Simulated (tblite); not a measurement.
**Geometry relaxation of C4H2O3**

C4H2O3, computed with GFN2-xTB geometry optimisation, gas phase (tblite 0.8.0).

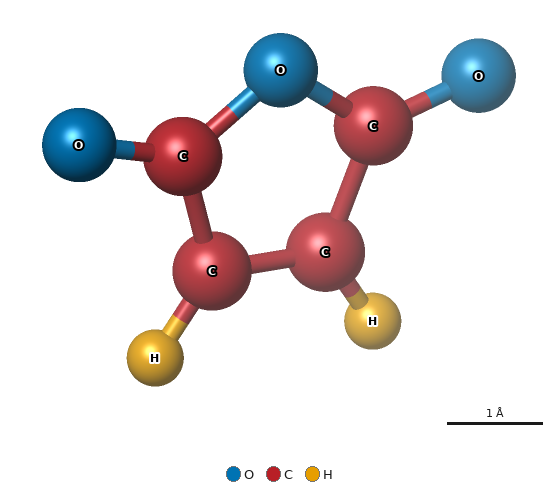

Figure 1. The starting structure (ball-and-stick view, seen at a tilt). Bond lengths as drawn: C–C 1.35 to 1.48 Å, C–H 1.07 to 1.10 Å and C–O 1.29 to 1.39 Å.

## Key numbers

```tsv
quantity	value
outcome	converged
total energy	−592.0266 eV
hardware	1 CPU thread, shared host
peak memory	0.19 GiB
```

## Input
```
{"job": {"kind": "relax", "xc": "GFN2-xTB", "basis": "xTB"}, "charge": 0, "multiplicity": 1}
O      2.351200    -0.948300     0.055300
C      1.104400    -0.624700     0.005700
C      0.680100     0.748400     0.021800
C     -0.665100     0.740200    -0.037200
C     -1.124000    -0.665200    -0.019200
O     -2.348400    -1.054600    -0.072100
O      0.008500    -1.463600    -0.012700
H      1.291600     1.662000     0.041200
H     -1.271200     1.617800    -0.033000
```

The first line tells a small driver script what to run in tblite; the rest is the geometry in Å.

Launch command:
```bash
OMP_NUM_THREADS=1 python <driver script> task.json out
```

## Output
```
step      E/eV     max force
  0    -591.16743    6.039
  1    -591.45447    7.485
  2    -591.84191    2.110
  3    -591.91032    1.099
  4    -591.97146    1.095
  5    -591.99774    0.875
  6    -592.01363    0.368
  7    -592.01933    0.528
  8    -592.02318    0.381
  9    -592.02460    0.109
 10    -592.02517    0.085
 11    -592.02557    0.127
 12    -592.02605    0.108
 13    -592.02628    0.044
 14    -592.02643    0.032
 15    -592.02651    0.047
 16    -592.02655    0.029
 17    -592.02656    0.007
```

## Trajectory as extended XYZ (Å, eV, eV/Å), 18 frames, from step=0 to step=17
```
9
Properties=species:S:1:pos:R:3:forces:R:3 step=0 energy=-591.16743
O     2.3512   -0.9483    0.0553   -5.6350   0.4880  -0.3100
C     1.1044   -0.6247    0.0057    5.6020  -1.7410   0.5010
C     0.6801    0.7484    0.0218   -1.1060   1.4280  -0.2290
C    -0.6651    0.7402   -0.0372    0.5310   0.0410   0.3310
C    -1.1240   -0.6652   -0.0192   -4.6270  -1.2470  -0.6270
O    -2.3484   -1.0546   -0.0721    5.8860   1.3030   0.3570
O     0.0085   -1.4636   -0.0127   -0.0320   0.7350   0.0420
H     1.2916    1.6620    0.0412   -0.1290  -0.9670  -0.0170
H    -1.2712    1.6178   -0.0330   -0.4910  -0.0400  -0.0470
9
Properties=species:S:1:pos:R:3:forces:R:3 step=1 energy=-591.45447
O     2.2707   -0.9413    0.0509    5.6500  -2.7880   0.1180
C     1.1845   -0.6496    0.0128   -6.9710   2.7270  -0.0060
C     0.6643    0.7688    0.0185   -0.2360  -0.1230  -0.1330
C    -0.6575    0.7408   -0.0325   -0.3690   0.2560   0.1970
C    -1.1901   -0.6831   -0.0282    6.5870   2.7150  -0.0820
O    -2.2644   -1.0360   -0.0670   -4.5580  -2.2680  -0.0730
O     0.0081   -1.4531   -0.0121    0.1580  -0.0340   0.0270
H     1.2898    1.6482    0.0409    0.0680  -0.3300  -0.0120
H    -1.2782    1.6172   -0.0337   -0.3290  -0.1560  -0.0360
9
Properties=species:S:1:pos:R:3:forces:R:3 step=2 energy=-591.84191
O     2.3064   -0.9603    0.0515   -2.0830  -0.3110  -0.1230
C     1.1396   -0.6318    0.0131    1.3310  -0.1870   0.2160
C     0.6620    0.7688    0.0174    0.0380   0.1230  -0.0960
C    -0.6597    0.7426   -0.0309   -0.4950   0.4090   0.1540
C    -1.1473   -0.6650   -0.0292   -0.6750  -0.1320  -0.2590
O    -2.2923   -1.0509   -0.0673    2.0280   0.1330   0.1300
O     0.0092   -1.4528   -0.0119    0.1420   0.4230   0.0220
H     1.2901    1.6453    0.0408    0.1000  -0.3280  -0.0120
H    -1.2808    1.6161   -0.0340   -0.3850  -0.1300  -0.0330
9
Properties=species:S:1:pos:R:3:forces:R:3 step=3 energy=-591.91032
O     2.2904   -0.9692    0.0502   -0.8880  -0.5390  -0.0640
C     1.1441   -0.6294    0.0159    0.2150   0.0680   0.1190
C     0.6616    0.7705    0.0159   -0.3310   0.1110  -0.0680
C    -0.6661    0.7480   -0.0286    0.1150   0.2120   0.1140
C    -1.1443   -0.6618   -0.0326    0.0190   0.0690  -0.1480
O    -2.2749   -1.0532   -0.0658    1.0870  -0.1440   0.0710
O     0.0111   -1.4476   -0.0116    0.1090   0.3600   0.0130
H     1.2914    1.6405    0.0406    0.1640  -0.1870  -0.0100
H    -1.2862    1.6142   -0.0344   -0.4890   0.0500  -0.0280
9
Properties=species:S:1:pos:R:3:forces:R:3 step=4 energy=-591.97146
O     2.2619   -0.9959    0.0475    0.4790  -0.6070   0.0170
C     1.1430   -0.6218    0.0213   -0.8510   0.2040  -0.0390
C     0.6498    0.7757    0.0126    0.5590   0.2700   0.0430
C    -0.6663    0.7579   -0.0232   -0.4910   0.3190  -0.0210
C    -1.1322   -0.6534   -0.0397    1.0350   0.3530   0.0580
O    -2.2370   -1.0625   -0.0626   -0.5720  -0.5700  -0.0290
O     0.0158   -1.4333   -0.0109    0.0520   0.1120  -0.0060
H     1.2972    1.6307    0.0402    0.1490  -0.0650  -0.0100
H    -1.3052    1.6144   -0.0357   -0.3580  -0.0150  -0.0130
9
Properties=species:S:1:pos:R:3:forces:R:3 step=5 energy=-591.99774
O     2.2475   -1.0157    0.0462    0.7260  -0.4860   0.0410
C     1.1379   -0.6177    0.0237   -0.7560   0.2090  -0.0920
C     0.6543    0.7828    0.0117   -0.3600   0.0280   0.0510
C    -0.6759    0.7683   -0.0209    0.5450   0.0900  -0.0470
C    -1.1171   -0.6463   -0.0425    0.2920   0.1070   0.1210
O    -2.2211   -1.0734   -0.0613   -0.3380  -0.3650  -0.0500
O     0.0189   -1.4243   -0.0107   -0.0140   0.0390  -0.0160
H     1.3020    1.6246    0.0399    0.3370   0.2360  -0.0010
H    -1.3195    1.6138   -0.0364   -0.4310   0.1430  -0.0080
9
Properties=species:S:1:pos:R:3:forces:R:3 step=6 energy=-592.01363
O     2.2428   -1.0332    0.0457    0.0720  -0.0610   0.0320
C     1.1309   -0.6142    0.0241    0.0960  -0.1350  -0.0840
C     0.6522    0.7875    0.0119   -0.0340   0.1150   0.0640
C    -0.6748    0.7766   -0.0201    0.2210   0.0540  -0.0640
C    -1.1099   -0.6425   -0.0428   -0.0040   0.0480   0.1270
O    -2.2104   -1.0836   -0.0610   -0.2890  -0.2210  -0.0530
O     0.0206   -1.4180   -0.0108   -0.0450  -0.0320  -0.0170
H     1.3102    1.6244    0.0396    0.2670   0.1860  -0.0020
H    -1.3345    1.6150   -0.0371   -0.2830   0.0450  -0.0030
9
Properties=species:S:1:pos:R:3:forces:R:3 step=7 energy=-592.01933
O     2.2408   -1.0407    0.0461    0.0760  -0.0090   0.0210
C     1.1312   -0.6158    0.0228    0.0790  -0.0410  -0.0510
C     0.6523    0.7918    0.0131    0.2370   0.0910   0.0460
C    -0.6720    0.7812   -0.0210   -0.1160   0.0830  -0.0430
C    -1.1073   -0.6403   -0.0406   -0.4940  -0.1730   0.0680
O    -2.2111   -1.0914   -0.0618    0.2310   0.0770  -0.0270
O     0.0204   -1.4161   -0.0111   -0.0580  -0.0320  -0.0110
H     1.3181    1.6274    0.0395    0.1680   0.0880  -0.0030
H    -1.3453    1.6160   -0.0374   -0.1230  -0.0850  -0.0010
9
Properties=species:S:1:pos:R:3:forces:R:3 step=8 energy=-592.02318
O     2.2434   -1.0462    0.0468   -0.2910   0.1440  -0.0040
C     1.1305   -0.6171    0.0209    0.3670  -0.1010   0.0050
C     0.6561    0.7960    0.0148    0.0590   0.0050   0.0060
C    -0.6714    0.7853   -0.0225   -0.0620  -0.0010   0.0020
C    -1.1119   -0.6410   -0.0377   -0.1520   0.0050   0.0060
O    -2.2106   -1.0962   -0.0630    0.0310   0.0460  -0.0070
O     0.0193   -1.4157   -0.0115   -0.0280   0.0100  -0.0030
H     1.3262    1.6312    0.0394    0.1020   0.0180  -0.0030
H    -1.3545    1.6155   -0.0375   -0.0270  -0.1270  -0.0010
9
Properties=species:S:1:pos:R:3:forces:R:3 step=9 energy=-592.02460
O     2.2430   -1.0455    0.0471   -0.0920   0.0540  -0.0040
C     1.1328   -0.6179    0.0203    0.0990   0.0030   0.0130
C     0.6572    0.7966    0.0153    0.0320   0.0190  -0.0050
C    -0.6713    0.7857   -0.0229   -0.0160  -0.0270   0.0150
C    -1.1140   -0.6408   -0.0368   -0.0540   0.0130  -0.0130
O    -2.2119   -1.0966   -0.0634    0.0150   0.0480   0.0000
O     0.0186   -1.4158   -0.0117   -0.0140   0.0280   0.0000
H     1.3293    1.6326    0.0393    0.0540  -0.0310  -0.0040
H    -1.3566    1.6136   -0.0376   -0.0230  -0.1070  -0.0020
9
Properties=species:S:1:pos:R:3:forces:R:3 step=10 energy=-592.02517
O     2.2422   -1.0453    0.0471    0.0340   0.0040  -0.0020
C     1.1340   -0.6176    0.0203   -0.0590   0.0500   0.0110
C     0.6580    0.7975    0.0154   -0.0030   0.0060  -0.0070
C    -0.6711    0.7856   -0.0227    0.0190  -0.0210   0.0170
C    -1.1152   -0.6403   -0.0367    0.0290   0.0160  -0.0140
O    -2.2122   -1.0964   -0.0636   -0.0290   0.0380   0.0000
O     0.0180   -1.4151   -0.0118    0.0000   0.0250   0.0010
H     1.3320    1.6326    0.0392    0.0340  -0.0380  -0.0040
H    -1.3586    1.6110   -0.0377   -0.0250  -0.0810  -0.0010
9
Properties=species:S:1:pos:R:3:forces:R:3 step=11 energy=-592.02557
O     2.2417   -1.0451    0.0471    0.0800  -0.0120   0.0000
C     1.1344   -0.6167    0.0205   -0.1150   0.0530   0.0070
C     0.6586    0.7983    0.0154   -0.0160   0.0020  -0.0060
C    -0.6707    0.7853   -0.0223    0.0320  -0.0140   0.0130
C    -1.1158   -0.6397   -0.0368    0.0660   0.0100  -0.0100
O    -2.2127   -1.0956   -0.0638   -0.0420   0.0350  -0.0010
O     0.0176   -1.4141   -0.0118    0.0080   0.0100   0.0020
H     1.3347    1.6319    0.0390    0.0180  -0.0370  -0.0040
H    -1.3607    1.6076   -0.0377   -0.0310  -0.0470   0.0000
9
Properties=species:S:1:pos:R:3:forces:R:3 step=12 energy=-592.02605
O     2.2412   -1.0444    0.0470    0.0770  -0.0080   0.0020
C     1.1341   -0.6151    0.0209   -0.1050   0.0240  -0.0010
C     0.6594    0.7994    0.0153   -0.0210  -0.0060  -0.0010
C    -0.6699    0.7848   -0.0216    0.0240   0.0040   0.0040
C    -1.1160   -0.6390   -0.0371    0.0730  -0.0020   0.0000
O    -2.2136   -1.0936   -0.0640   -0.0290   0.0330  -0.0030
O     0.0173   -1.4127   -0.0118    0.0140  -0.0200   0.0010
H     1.3387    1.6304    0.0387    0.0030  -0.0250  -0.0040
H    -1.3641    1.6021   -0.0379   -0.0360   0.0000   0.0010
9
Properties=species:S:1:pos:R:3:forces:R:3 step=13 energy=-592.02628
O     2.2412   -1.0436    0.0470    0.0350   0.0070   0.0030
C     1.1335   -0.6143    0.0211   -0.0430  -0.0070  -0.0040
C     0.6596    0.7999    0.0152   -0.0130  -0.0080   0.0020
C    -0.6694    0.7846   -0.0211    0.0040   0.0130  -0.0020
C    -1.1154   -0.6388   -0.0373    0.0430  -0.0060   0.0060
O    -2.2142   -1.0916   -0.0642   -0.0040   0.0300  -0.0050
O     0.0173   -1.4123   -0.0118    0.0110  -0.0330   0.0010
H     1.3408    1.6291    0.0385   -0.0010  -0.0150  -0.0040
H    -1.3664    1.5991   -0.0379   -0.0340   0.0180   0.0030
9
Properties=species:S:1:pos:R:3:forces:R:3 step=14 energy=-592.02643
O     2.2415   -1.0427    0.0471   -0.0050   0.0180   0.0030
C     1.1328   -0.6141    0.0212    0.0170  -0.0260  -0.0050
C     0.6596    0.7999    0.0152   -0.0030  -0.0080   0.0030
C    -0.6691    0.7846   -0.0208   -0.0120   0.0140  -0.0050
C    -1.1145   -0.6388   -0.0373    0.0080  -0.0040   0.0080
O    -2.2144   -1.0896   -0.0643    0.0160   0.0220  -0.0050
O     0.0176   -1.4128   -0.0117    0.0050  -0.0290   0.0010
H     1.3419    1.6279    0.0382    0.0000  -0.0070  -0.0030
H    -1.3682    1.5975   -0.0378   -0.0250   0.0190   0.0030
9
Properties=species:S:1:pos:R:3:forces:R:3 step=15 energy=-592.02651
O     2.2418   -1.0418    0.0471   -0.0190   0.0170   0.0020
C     1.1325   -0.6144    0.0212    0.0400  -0.0250  -0.0030
C     0.6594    0.7998    0.0152    0.0020  -0.0060   0.0020
C    -0.6691    0.7848   -0.0208   -0.0160   0.0100  -0.0040
C    -1.1138   -0.6389   -0.0372   -0.0120   0.0020   0.0050
O    -2.2143   -1.0880   -0.0645    0.0180   0.0100  -0.0040
O     0.0178   -1.4137   -0.0117    0.0000  -0.0140   0.0010
H     1.3425    1.6271    0.0381    0.0010  -0.0040  -0.0030
H    -1.3696    1.5971   -0.0377   -0.0130   0.0110   0.0030
9
Properties=species:S:1:pos:R:3:forces:R:3 step=16 energy=-592.02655
O     2.2421   -1.0413    0.0472   -0.0100   0.0080   0.0010
C     1.1325   -0.6149    0.0211    0.0260  -0.0120   0.0000
C     0.6593    0.7996    0.0153    0.0010  -0.0040   0.0000
C    -0.6693    0.7851   -0.0209   -0.0090   0.0040  -0.0020
C    -1.1134   -0.6389   -0.0370   -0.0130   0.0050   0.0010
O    -2.2141   -1.0872   -0.0647    0.0090   0.0000  -0.0030
O     0.0179   -1.4143   -0.0116   -0.0020   0.0010   0.0010
H     1.3427    1.6267    0.0379    0.0000  -0.0050  -0.0020
H    -1.3705    1.5972   -0.0376   -0.0040   0.0020   0.0030
9
Properties=species:S:1:pos:R:3:forces:R:3 step=17 energy=-592.02656
O     2.2422   -1.0412    0.0473    0.0020   0.0010   0.0010
C     1.1327   -0.6151    0.0210    0.0070  -0.0020   0.0010
C     0.6592    0.7994    0.0153    0.0000  -0.0030  -0.0010
C    -0.6695    0.7853   -0.0209   -0.0020   0.0010   0.0000
C    -1.1134   -0.6388   -0.0370   -0.0050   0.0050   0.0000
O    -2.2140   -1.0870   -0.0648    0.0010  -0.0030  -0.0020
O     0.0180   -1.4145   -0.0116   -0.0010   0.0050   0.0010
H     1.3427    1.6265    0.0378    0.0000  -0.0050  -0.0020
H    -1.3708    1.5973   -0.0376    0.0000   0.0000   0.0030
```

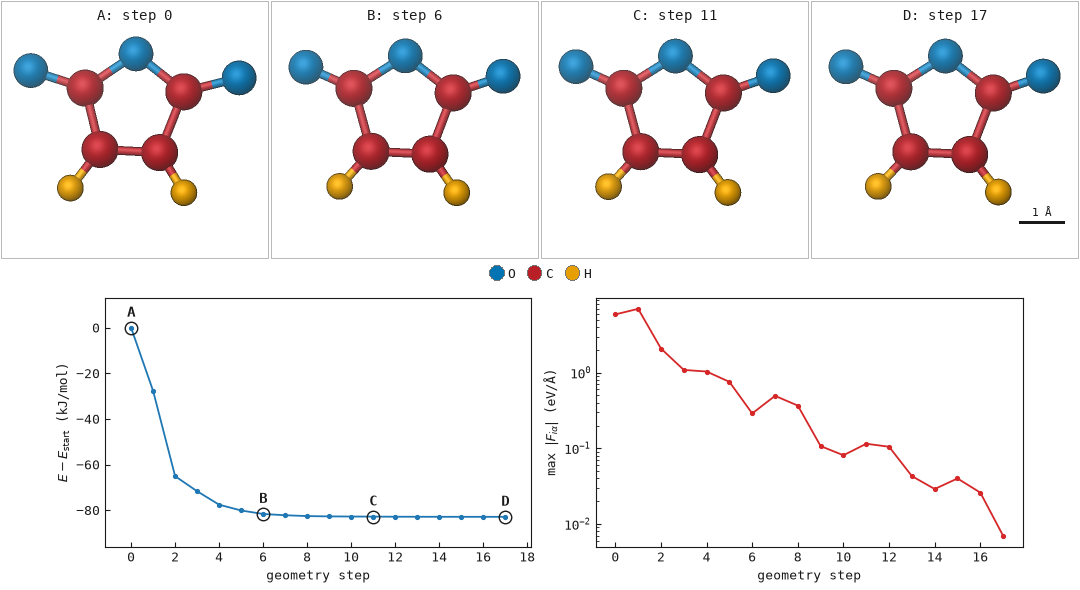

Figure 2. Frames of the relaxation (ball-and-stick view, seen on its broad side) above the curves, on which the letters mark them (steps are counted from 0).

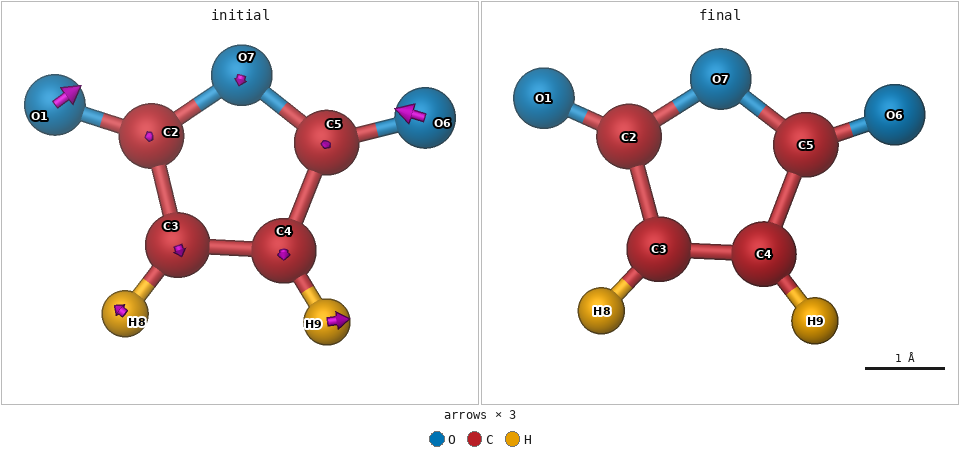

Figure 3. Before (left) and after (right) the relaxation, at one scale (ball-and-stick view, seen on its broad side). The pink arrows give the displacements, magnified 3 times. After 17 geometry steps the energy has fallen by 82.9 kJ/mol. Largest force component: 5.9 eV/Å at the start, 0.007 eV/Å at the end. The largest moves after the best rigid fit, 0.14 Å, are those of O1 and O6. Largest moves by element: O 0.14 Å, H 0.10 Å, C 0.06 Å. Among the contacts that change: C5–O6 1.286 → 1.189 Å, C2–C3 1.437 → 1.492 Å, C3–H8 1.100 → 1.073 Å, C3–C4 1.347 → 1.329 Å. Among the angles that change: O1–C2–C3 121.7° → 129.5°, C2–C3–H8 129.0° → 121.9°, C3–C4–H9 124.2° → 130.2°. (Atoms are counted from 1 in the order of the input.)

Time and hardware: the GFN2-xTB geometry optimisation behind this (9 atoms in its input) took 0.08 s on one thread of Arm Neoverse V1. The machine was shared, so the time is rough.
